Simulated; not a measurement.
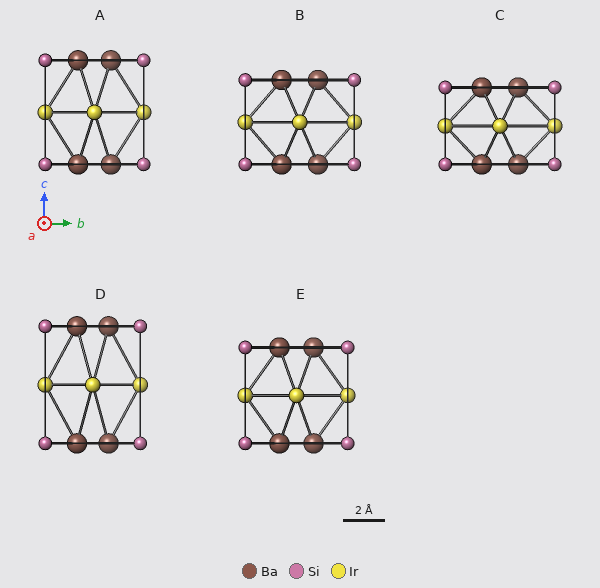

5 geometries from one relaxation of crystalline Ba2SiIr3 (built on the ScCo3B2 type) (coarse preliminary run), in shuffled order. A ball-and-stick model of the cell of the calculation, seen along the a axis.

Case: ScCo3B2 type (P6/mmm, No. 191).

The calculation used DFT PBE, scalar-relativistic, plane waves, PAW. (plane-wave cutoff 420 eV; k-point mesh 3 × 3 × 4; occupations gaussian; smearing width 0.1 eV; no spin polarisation; cell and atoms relaxed; force threshold 0.04 eV/Å; at most 70 steps)

Question: Put them in the order of the run, from the start to the converged end.

Answer: C, B, E, A, D. They are steps 0, 2, 5, 10, 17, at +973 meV per atom, +551 meV per atom, +262 meV per atom, +101 meV per atom relative to the last. No atom moves by more than 0.005 Å relative to the cell. The volume changes by +14.6 %, with a = b 6.240 → 5.416 Å (−13.2 %), c 3.800 → 5.783 Å (+52.2 %). Near-neighbour distances that change, for instance: Ba–Ir 2.618 → 3.287 Å, Ba–Si 3.603 → 3.127 Å, Ba–Ba 3.603 → 3.127 Å, Ir–Ir 3.120 → 2.708 Å. The space group stays P6/mmm (No. 191). The energy falls by 973 meV per atom in 14 accepted moves (17 points after the start). All forces vanish by symmetry, so only the cell relaxes. Pressure: 20.06 GPa at the start and 0.04 GPa at the end. The SCF was repeated 3 times at an unchanged geometry on a basis and grid sized afresh for the cell, which shifted the energy by 78.8 meV per atom at most. The run took 100 s on 1 thread of Arm Neoverse V1, with other jobs on the host, peak memory 0.4 GiB.

Limits of the set-up: the k-point mesh is coarse for a cell with partly filled bands.
